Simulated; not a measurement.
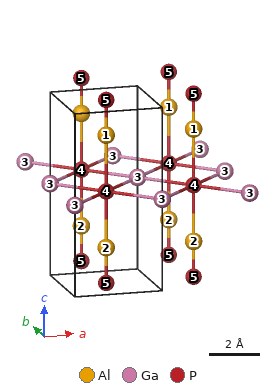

Starting structure of solid Al2GaP2 (a generated structure, set up in P4/mmm) (coarse preliminary run). A ball-and-stick model of the cell of the calculation, repeated 2 × 2 × 1 with one cell outlined, seen slightly off an axis.

All numbers below come from DFT PBE, scalar-relativistic, plane waves, PAW.

Input
```yaml
crystal:
  lattice:
    - [3.67271032, 0.0, 0.0]
    - [0.0, 3.67271032, 0.0]
    - [0.0, 0.0, 7.64056329]
  atoms:
    - { symbol: Al, position: [0.5, 0.5, 0.80704431] }
    - { symbol: Al, position: [0.5, 0.5, 0.19295569] }
    - { symbol: Ga, position: [0.0, 0.0, 0.5] }
    - { symbol: P, position: [0.5, 0.5, 0.5] }
    - { symbol: P, position: [0.5, 0.5, 0.0] }
basis:
  ecutwfc: 420
kpoints:
  mp_grid: { grid: [6, 6, 2] }
hamiltonian:
  xc: pbe
scf:
  occupations: { method: gaussian, width: 0.1 }
  lower_state_search: "off"
output:
  forces: true
  stress: true
  eigenvalues: true
relax:
  adjacent_minimum: "off"
  f_tol: 0.04
  max_steps: 70
  cell: { stress_tol: 0.4 }
```

Command:
```bash
dft run input.yaml --threads 1 --pin off --max-ram 2560MiB --backend cpu --events-out ev --progress --plain --runs-dir out
```

Q: Predict the outcome.

A: The largest moves relative to the cell, 0.49 Å, are those of Al1 and Al2. Al2 goes along +c. Ga and P stay in place. The drawn cell changes as follows: a = b 3.673 → 3.361 Å (−8.5 %), c 7.641 → 9.656 Å (+26.4 %); the volume changes by +5.9 %. Some distances before and after: Al1–P5 1.474 → 2.353 Å, Ga3–P4 2.597 → 2.377 Å, Al1–P4 2.346 → 2.475 Å. The space group stays P4/mmm (No. 123). The energy falls by 21.111 eV per cell of the calculation in 10 accepted moves (12 points after the start). The largest force component goes from 45 to 0.0021 eV/Å. Pressure: 68.29 GPa at the start and 0.01 GPa at the end. The SCF was repeated twice at an unchanged geometry on a basis and grid sized afresh for the cell, which shifted the energy by 70.3 meV per cell of the calculation at most. Cost: 49 s on 1 thread of Arm Neoverse V1 (shared host), peak memory 0.37 GiB.

Final geometry:

```
CELL_PARAMETERS angstrom
3.36141 0.00000 0.00000
0.00000 3.36141 0.00000
0.00000 0.00000 9.65617
ATOMIC_POSITIONS crystal
Al 0.50000 0.50000 0.75635
Al 0.50000 0.50000 0.24365
Ga 0.00000 0.00000 0.50000
P 0.50000 0.50000 0.50000
P 0.50000 0.50000 0.00000
```

After the run, drawn alike:

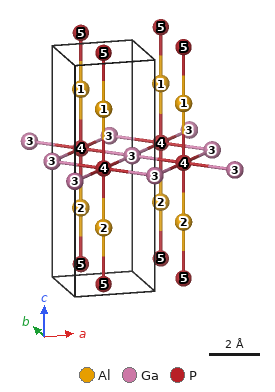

Limits of the set-up: the k-point mesh may be coarse for a cell with partly filled bands.
